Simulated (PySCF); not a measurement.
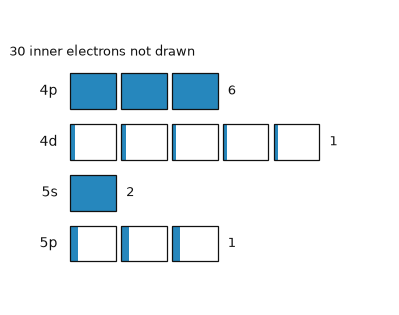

*The outer shells of the nominal configuration: a box for each of the 2l + 1 orbitals, shaded by the share of the shell that is filled, with the electron count at the right.*

## Run report: Zr, atomic calculation

- system: Zr, configuration 1s2 2s2 2p6 3s2 3p6 3d10 4s2 4p6 4d1 5s2 5p1, multiplicity 3.
- method: unrestricted B97-3, aug-cc-pwCVDZ-PP with ECP28, scalar-relativistic core potential (PySCF)

## Results in brief

```
                                                quantity                      value
                                                 outcome                  converged
total energy (valence electrons, under a core potential)         −46.640768 hartree
                                                    ⟨S²⟩                      2.015
                                                    ⟨L²⟩                       8.08
                                          SCF iterations                         12
                                                hardware  1 CPU thread, shared host
                                                CPU time    1.6 s (integrals apart)
```

## Notes

The driver held the occupations shell by shell, and empty d levels lie below the filled 5p. This is not the ground configuration of the species. ⟨L²⟩ departs from that of the intended term, so the determinant mixes terms.

## The input
```python
from pyscf import gto, scf, dft, mp, cc
mol = gto.M(atom="Zr 0 0 0", charge=0, spin=2, symmetry="D2h",
            basis="aug-cc-pwCVDZ-PP",
            ecp="aug-cc-pwCVDZ-PP")
mf = dft.UKS(mol, xc="HYB_GGA_XC_B97_3")
mf.irrep_nelec = {'Ag': (2, 2), 'B1g': (1, 0), 'B1u': (2, 1), 'B2u': (1, 1), 'B3u': (1, 1)}
mf.kernel()
```

The script is an equivalent of what the driver set up; the driver started from orbitals of its own, so the log can be shorter than this script's would be, and it computed the properties (radii, ⟨L²⟩, response) afterwards. It held the occupations shell by shell, which the script's counts by irreducible representation don't always enforce.

## The program's output (extracts)
```
damping factor = 0
level_shift factor = 0
DIIS = <class 'pyscf.scf.diis.CDIIS'>
diis_start_cycle = 1
diis_space = 10
diis_damp = 0
SCF conv_tol = 1e-09
SCF conv_tol_grad = None
number electrons alpha = 7  beta = 5
XC functionals = HYB_GGA_XC_B97_3
    T. W. Keal and D. J. Tozer.,  J. Chem. Phys. 123, 121103 (2005)
cycle= 1 E= -46.6411576662578  delta_E= -0.00448  |g|= 0.0195  |ddm|= 1.61
cycle= 2 E= -46.6423229544759  delta_E= -0.00117  |g|= 0.011  |ddm|= 0.228
cycle= 3 E= -46.644046029897  delta_E= -0.00172  |g|= 0.013  |ddm|= 0.107
cycle= 4 E= -46.6413827223373  delta_E= 0.00266  |g|= 0.00676  |ddm|= 0.178
cycle= 5 E= -46.6407409298012  delta_E= 0.000642  |g|= 0.00729  |ddm|= 0.181
cycle= 6 E= -46.6407536338173  delta_E= -1.27e-05  |g|= 0.00521  |ddm|= 0.00902
cycle= 7 E= -46.6407642957312  delta_E= -1.07e-05  |g|= 0.000584  |ddm|= 0.0218
cycle= 8 E= -46.6407654626673  delta_E= -1.17e-06  |g|= 0.000304  |ddm|= 0.00629
cycle= 9 E= -46.6407675181044  delta_E= -2.06e-06  |g|= 0.000417  |ddm|= 0.014
cycle= 10 E= -46.6407676992966  delta_E= -1.81e-07  |g|= 5.27e-05  |ddm|= 0.00391
cycle= 11 E= -46.6407677050203  delta_E= -5.72e-09  |g|= 2.13e-06  |ddm|= 0.000787
cycle= 12 E= -46.640767705036  delta_E= -1.57e-11  |g|= 2.77e-06  |ddm|= 6.8e-05
converged SCF energy = -46.640767705036  <S^2> = 2.0146202  2S+1 = 3.009731
```

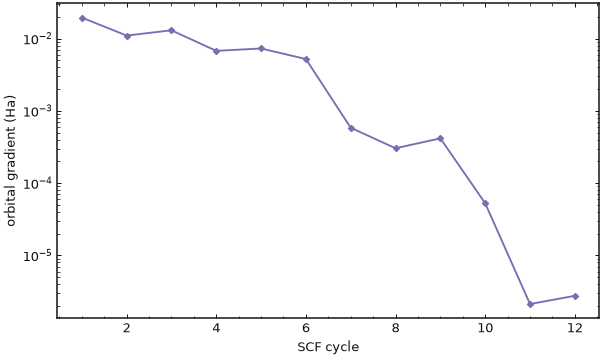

*Convergence: orbital gradient against the SCF cycle.*

The residual falls almost steadily, with no more than small rises or pauses. It goes from 0.019 to 2.8×10⁻⁶ in 12 steps.

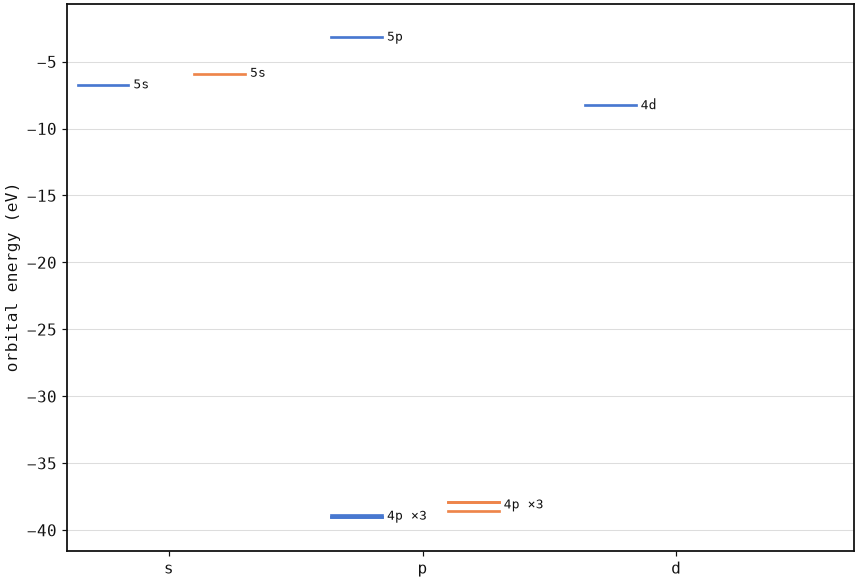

*Orbital energies of the mean field, from the top down to −39.0 eV, by angular momentum, α spin at the left of each column and β at the right; ×n counts the orbitals under one label. Empty levels that the record names by l alone aren't drawn.*

The highest filled orbital is 5p α at −3.19 eV, the lowest empty one d α at −4.94 eV.
